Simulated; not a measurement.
```xyz
12

Si    0.4377    0.4823   -0.3642
Cl    0.2811   -1.4229    2.7203
O     1.1860   -0.9758   -0.6440
H     0.9577   -1.6703    0.0090
H     0.8964    1.3852   -1.4589
H    -1.0491    0.3775   -0.2600
O     0.9121    1.1387    1.1282
Si    2.3467    1.9496    1.5277
H     3.3242    0.9876    2.1283
H     2.9288    2.5691    0.2930
H     2.0048    3.0092    2.5257
H     0.5099   -0.1969    2.2596
```

Computed with RKS PBE-D4/6-31G* in the program.

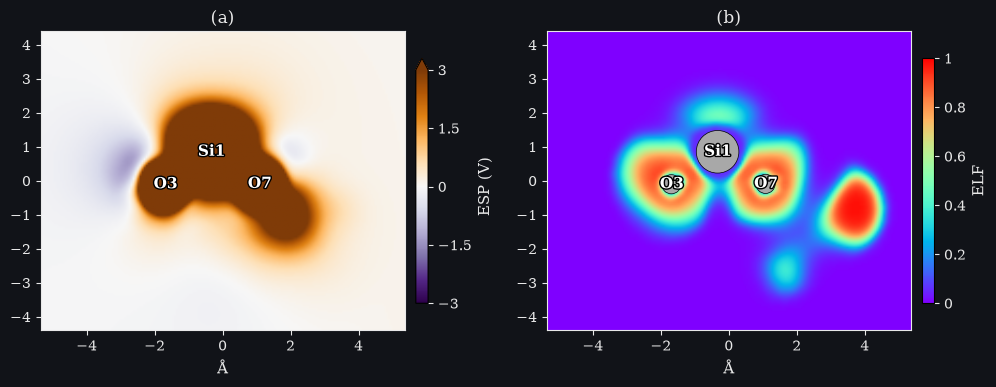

H6O2Si2···HCl. (a) electrostatic potential; (b) electron localisation function on the plane of atoms O3, Si1 and O7. Grey discs cover the atomic cores in the ELF map.

> Read the bonding off the picture.

The section cuts through Si and O sites.
Si–O (1.66 Å): the ELF peaks at about 0.85 between the atoms, as expected for a polar covalent bond.
The ELF also peaks beside O3 and O7, away from the bonds: lone-pair regions.
Outside the dense part of the complex the potential is most negative (−1.4 V) near O3.

Timing: the PBE-D4/6-31G* relaxation behind this (12 atoms in its input) needed 96 s of wall time on 2 threads of Arm Neoverse V2, with a peak memory of 0.15 GiB. The host was shared, and the program was a development build.
